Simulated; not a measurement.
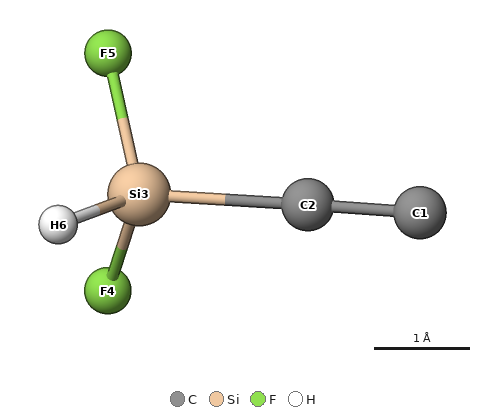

Figure 1. The input geometry (ball-and-stick view, seen at a tilt; atoms are numbered from 1 in the order of the input). Bond lengths as drawn: C–C 1.22 Å, C–Si 1.82 Å, F–Si 1.61 Å and H–Si 1.47 Å.

**C₂HF₂Si: single-point calculation**

The run: single-point calculation of C₂HF₂Si, multiplicity 2, SMILES [C]#C[SiH](F)F. Method and program: PBE/def2-SVP, UKS.

The geometry was optimised with PBE0/def2-SVP.

### The input
```yaml
basis:
  gaussian: {orbitals: def2-SVP}
crystal:
  periodic: [false, false, false]
  atoms:
    - symbol: C
      position_ang: [0.865833, -2.104617, 1.053051]
    - symbol: C
      position_ang: [0.446891, -1.084664, 0.526135]
    - symbol: Si
      position_ang: [-0.184045, 0.463127, -0.193521]
    - symbol: F
      position_ang: [-1.499422, 0.134665, -1.057016]
    - symbol: F
      position_ang: [0.919579, 1.053212, -1.202255]
    - symbol: H
      position_ang: [-0.506735, 1.474377, 0.827605]
magnetization: {spin_polarized: true, initial_magnetization: 1}
hamiltonian: {xc: pbe}
```

Run on 1 thread of Arm Neoverse V2, 24 GiB of memory available, shared host.

Command:
```bash
dft run run.yaml --threads 1 --pin off --max-ram 3480MiB --events-out events.jsonl --progress --plain --runs-dir runs
```

### The program's output
```
Functional definition: PBE
  name "PBE"
  parameter kappa = 0.804
  parameter beta = 0.06672455060314922
  exchange = pbe_x(kappa = kappa, mu = beta*pi^2/3)
  correlation = pbe_c(beta = beta)
866 factors; their error is unknown
mean field evaluation 1: about -15372.8142 eV, gradient 4.0e1 eV
mean field evaluation 2: about -15355.6662 eV, gradient 7.2e1 eV
mean field evaluation 4: about -15379.4209 eV, gradient 5.7e0 eV
mean field evaluation 8: about -15379.5649 eV, gradient 1.7e-1 eV
mean field evaluation 16: about -15379.5084 eV, gradient 2.0e-3 eV
mean field evaluation 32: about -15379.3300 eV, gradient 1.0e0 eV
mean field -15379.50838000 eV, -565.1865083598 hartree, gradient 2.1e-5 eV, S^2 0.773873; 6 other end points of the search recorded, 0 dependent functions left out
reference -15379.50840785 eV, -565.1865093831 hartree; 23, 22 occupied and 56, 57 virtual orbitals, 866 factors
Total energy: -15379.50840785 eV, -565.1865093831 hartree
```

### Summary

- outcome: converged
- total energy: −565.186509 hartree
- basis functions: 79
- ⟨S²⟩: 0.774
- SCF solution under orbital rotations: stable
- wall time: 6 s
- peak memory: 0.15 GiB
